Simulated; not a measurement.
# Calculations on GaHCl2

**1. Relaxation**

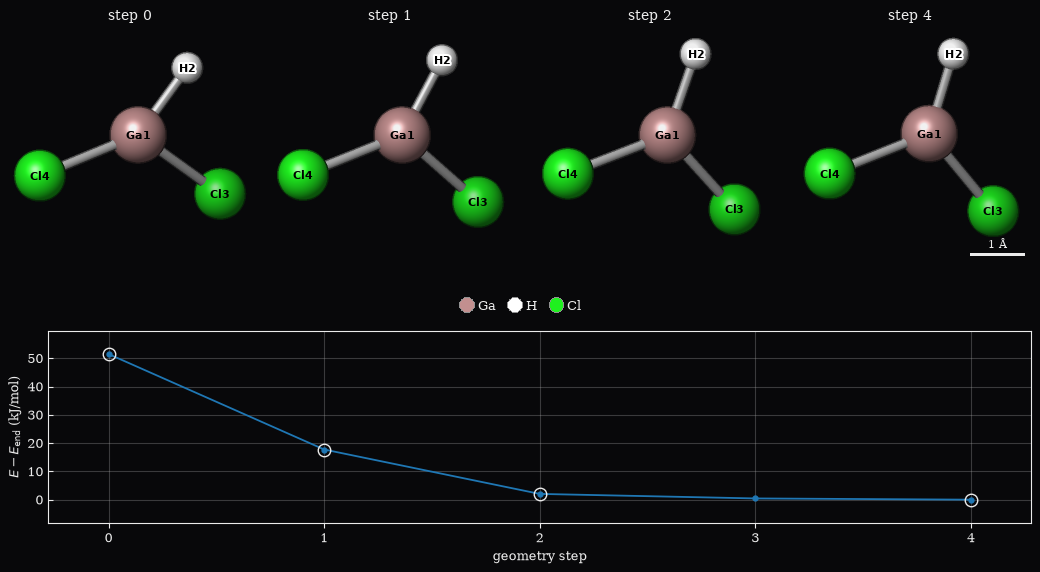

Frames of a relaxation of GaHCl$_{2}$, marked on the history of the run. Style: ball-and-stick. Shown at a tilt.

The run was meant to prepare an end point of a later path (reaction) calculation, from a guessed geometry; whether the relaxed structure still is that end point isn't judged here.

These are results of RKS PBE/def2-SVP, not measurements. Set-up: no spin polarisation; force threshold 0.03 eV/Å; at most 50 steps.

**What happens along the run?**

The largest move after the best rigid fit is that of H2, 0.43 Å. Largest moves by element: H 0.43 Å, Cl 0.35 Å, Ga 0.23 Å. Among the contacts that change: Ga1–Cl3 2.204 → 2.154 Å, Ga1–Cl4 2.133 → 2.154 Å, Ga1–H2 1.550 → 1.557 Å. Bond angles that change, for instance: H2–Ga1–Cl3 86.7° → 122.2°, H2–Ga1–Cl4 145.5° → 122.1°, Cl3–Ga1–Cl4 127.8° → 115.7°. After 4 geometry steps the energy has fallen by 51.5 kJ/mol. The largest force component goes from 1.2 to 0.023 eV/Å. From step 0 to 1: H2 moves most (0.20 Å), energy −33.8 kJ/mol. From step 1 to 2: H2 moves most (0.19 Å), energy −15.7 kJ/mol. From step 2 to 4: H2 moves most (0.05 Å), energy −2.04 kJ/mol.

**2. Relaxation**

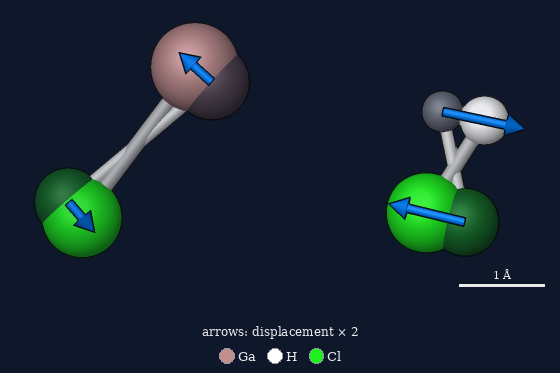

A relaxation of GaHCl₂. The starting structure is drawn faded, the final one solid; blue arrows show the displacements, magnified 2 times. The two geometries are superimposed by the best rigid fit.

The picture is a ball-and-stick view, seen face on.

The run was meant to prepare an end point of a later path (reaction) calculation, from a guessed geometry; whether the relaxed structure still is that end point isn't judged here.

Theory: RKS PBE/def2-SVP. Settings: no spin polarisation; force threshold 0.03 eV/Å; at most 50 steps.

### What did the optimiser do to the structure, and how much energy did it gain?

Over 8 accepted moves (10 points after the start) the energy falls by 1.39 kcal/mol. Largest force component: 0.71 eV/Å at the start, 0.0098 eV/Å at the end. The line search rejected the trial steps at points 1, 6 of the run, counted from 0. The H atom moves most after the best rigid fit: 0.51 Å. By element the largest moves are H 0.51 Å, Cl 0.47 Å, Ga 0.27 Å. Some distances before and after: Cl–Ga 3.439 → 3.249 Å, Cl–H 1.338 → 1.299 Å, Cl–Ga 2.228 → 2.242 Å.

Limits of the set-up: the start holds two separate molecules, 2.8 Å apart at their closest, whose relative position is a soft coordinate and is computed without a dispersion correction.

**3. Path**

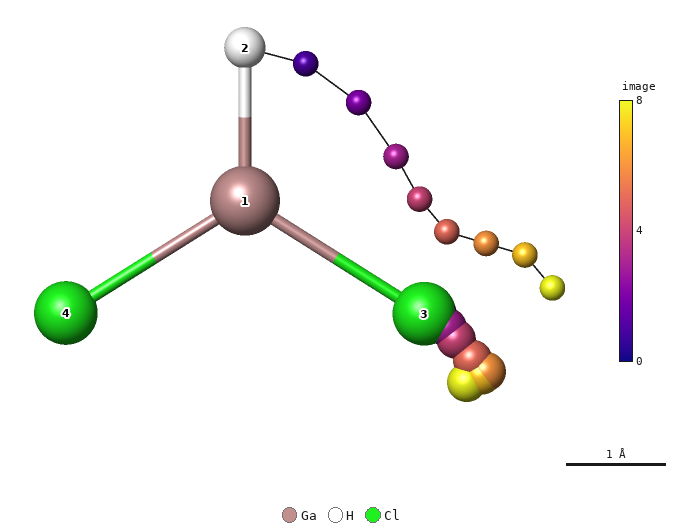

A nudged-elastic-band calculation for GaHCl$_{2}$. Images are numbered from 0 (start) to 8 (end). The start is drawn whole; smaller spheres mark the moving atoms (H, Cl) in the later images, joined by lines and coloured by the number of the image. Style: ball-and-stick. Shown face on.

All numbers below come from an electronic-structure code, RKS PBE/def2-SVP. Settings: 7 movable images; climbing image; force threshold 0.05 eV/Å; iteration limit 60; starting path through a guess of the saddle point.

**Describe the path and its energy.**

Breaking: Ga1–Cl3 (2.15 → 2.49 at the top → 3.25 Å), Ga1–H2 (1.56 → 1.63 at the top → 3.51 Å). Forming: H2–Cl3 (3.26 → 1.81 at the top → 1.30 Å). Forward barrier 1.88 eV, backward barrier 0.95 eV, with image 3 at the top; the reaction energy is +0.93 eV. The band converged in 10 iterations, with a climbing image at the top.

Wall times: PBE/def2-SVP relaxation (2 runs, 4 atoms), 5.3 to 9.6 s each; PBE/def2-SVP vibrational analysis, 9.9 s; PBE/def2-SVP path search (4 atoms), 69 s. They ran on one thread of Intel Xeon 6975P-C (Granite Rapids). Launch command: `dft run input.yaml --threads 1 --pin off --max-ram 2048MiB --backend cpu --events-out ev --progress --plain --runs-dir out`. This isn't a like-for-like benchmark. The hosts were shared, so the times are rough. The program was a development build.
